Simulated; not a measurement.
# A thicker film of CaSe (001) from two thinner ones

In a field along its normal an insulating film takes a dipole p. Written as a length, p/(ε₀AE), it should grow by 1 − 1/ε for each ångström added.

How it was computed: unnamed code, plane waves with PAW datasets (the program's set soft_2), PBE; rocksalt films relaxed at a bulk in-plane lattice constant near the measured one, then held in weak fields of both signs with a dipole correction (A is the cell's area, E the outer field).

| run | distance between the outer atoms (Å) | p/(ε₀AE) (Å) |
| --- | --- | --- |
| 3 units | 6.060 | 7.920 |
| 5 units | 12.044 | 12.823 |
| 8 units | 21.006 | ? |

**Question.** What value belongs in the row marked “?”, and how far can the other rows tell?

Two rows fix a line: slope = (12.823 − 7.920) / (12.044 − 6.060) = 0.8194, intercept 2.9543. That slope means ε = 1/(1 − 0.8194) = 5.54. At 21.006 it gives 0.8194 × 21.006 + 2.9543 = 20.167 Å, beyond the rows fitted. Rounding of the rows alone allows about ±0.004 Å there; two rows can't show whether the line holds.

The run itself gives 20.191 Å: a miss of +0.024 Å, or 0.1 % of the value. The length is met to within 1 %, though ε is more sensitive than the length: the two thickest films give ε = 5.62.

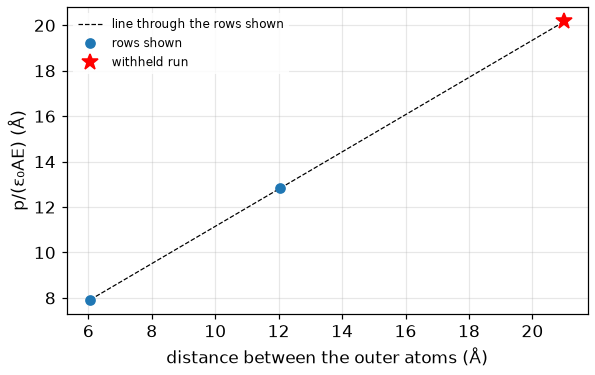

The fit and the withheld run.

**Limits.** This is the electronic response alone. A unit is one step of the cut along the normal (a plane, a pair of planes or a cell), and the layers relax along it, away from their bulk spacing where the functional's lattice constant differs from the one held.

Measured cost of this study's runs, whether or not they are used above (CaSe), all on 4 threads of Arm Neoverse V1, shared host:

| run | level | atoms | k-mesh | cutoff | runs | wall time |
| --- | --- | --- | --- | --- | --- | --- |
| relaxation of atoms | PBE | 6 | 6×6×1 | 420 eV | 3 | 18 to 22 s each |
| SCF | PBE | 6 | 6×6×1 | 420 eV | 3 | 7.4 to 8.1 s each |
| relaxation of atoms | PBE | 10 | 6×6×1 | 420 eV | 3 | 46 s each |
| SCF | PBE | 10 | 6×6×1 | 420 eV | 3 | 18 to 21 s each |
| relaxation of atoms | PBE | 16 | 6×6×1 | 420 eV | 3 | 1.9 to 2.5 min each |
| SCF and DOS | PBE | 16 | 6×6×1 | 420 eV | 1 | 52 s |
| SCF | PBE | 16 | 6×6×1 | 420 eV | 2 | 54 to 55 s each |
| SCF and bands | PBE | 2 | 8×8×8 | 420 eV | 1 | 1.1 s |
| align-bands (post-processing) | PBE | 16 | – | – | 2 | 0.07 to 0.08 s each |
| SCF | HSE06 | 2 | 6×6×6 | 420 eV | 1 | 8.1 s |
